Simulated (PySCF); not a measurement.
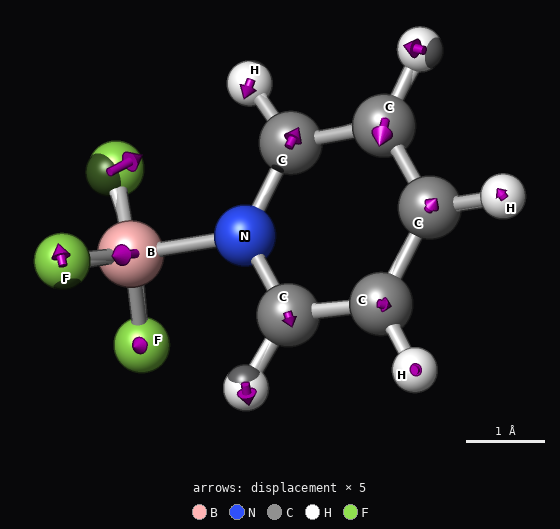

A relaxation of C₅H₅BF₃N. The starting structure is drawn faded, the final one solid; purple arrows show the displacements, magnified 5 times. The two geometries are superimposed by the best rigid fit.

The picture is a ball-and-stick view, seen at a tilt.

The start comes from GFN2-xTB. Its atoms were then displaced at random by about 0.03 Å.

Computed with PBE0-D3(BJ)/def2-SVP geometry optimisation, gas phase (PySCF 2.14.0, density-fitted response routines). 

Q: What did the optimiser do to the structure, and how much energy did it gain?

A: The energy falls by 28.1 kcal/mol in 13 geometry steps. The largest move after the best rigid fit is that of an F atom, 0.12 Å. Largest moves by element: F 0.12 Å, B 0.11 Å, C 0.10 Å, H 0.07 Å, N 0.01 Å. Near-neighbour distances that change, for instance: B–F 1.494 → 1.369 Å, B–F 1.268 → 1.371 Å, C–C 1.473 → 1.393 Å, C–H 1.165 → 1.091 Å. Among the angles between lasting bonds that change: C–C–H 131.7° → 119.8°, C–C–H 113.2° → 123.7°, C–C–C 109.8° → 118.8°.

Run time: the PBE0-D3(BJ)/def2-SVP geometry optimisation behind this (15 atoms in its input) took 3.2 min (wall time) on one thread of Arm Neoverse V2, with a peak memory of 0.68 GiB. The host was shared with other jobs, which can slow a run.
